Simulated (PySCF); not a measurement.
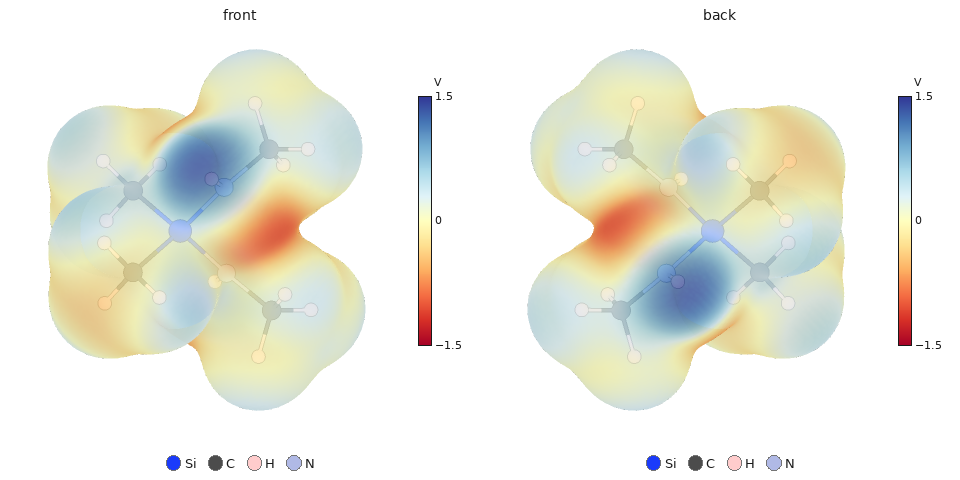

Figure. C4H14N2Si (SiMe2(NHMe)2). The molecular electrostatic potential painted on the density surface at 0.002 e/bohr³, seen from the front and from behind; red is negative and blue positive.

Geometry: PBE0-D3(BJ)/def2-SVP.

These are results of PySCF, PBE0/pcSseg-1, SCF density, gas phase, non-relativistic, not measurements.

The calculation's input:

```
{"job": {"kind": "nmr", "xc": "PBE0", "basis": "pcSseg-1"}, "charge": 0, "multiplicity": 1}
Si     0.464018    -0.014107     0.313817
C      0.533709    -0.110761     2.190020
H      1.082386     0.751279     2.601050
H      1.049439    -1.024152     2.529080
H     -0.476305    -0.108795     2.629221
C      2.209883     0.028958    -0.381584
H      2.775208    -0.859057    -0.057650
H      2.765178     0.918433    -0.041768
H      2.198976     0.036012    -1.483311
N     -0.312015     1.396646    -0.330400
C     -1.686655     1.756734    -0.095980
H      0.267772     2.150773    -0.678122
H     -2.159519     2.194208    -0.993282
H     -2.259778     0.849500     0.153045
H     -1.831411     2.474975     0.735837
N     -0.490530    -1.377265    -0.174017
C     -0.846981    -1.676504    -1.537194
H     -0.606116    -2.147998     0.472615
H     -1.879124    -2.060847    -1.621264
H     -0.805190    -0.749727    -2.131185
H     -0.179697    -2.412314    -2.028497
```

Command:

```sh
OMP_NUM_THREADS=2 python probes_run.py task.json out
```

Where is the surface potential most negative and most positive?

The most negative region (about −1.0 V, or −23 kcal/mol for a unit charge) lies over N10 and N16, the most positive (about +1.3 V, or +30 kcal/mol for a unit charge) over H12 and H18.

The PBE0/pcSseg-1 NMR shielding run behind this (21 atoms in its input) needed 14 s of wall time on 2 threads of AMD EPYC 9R45, with a peak memory of 1.5 GiB. The host was shared with other jobs.
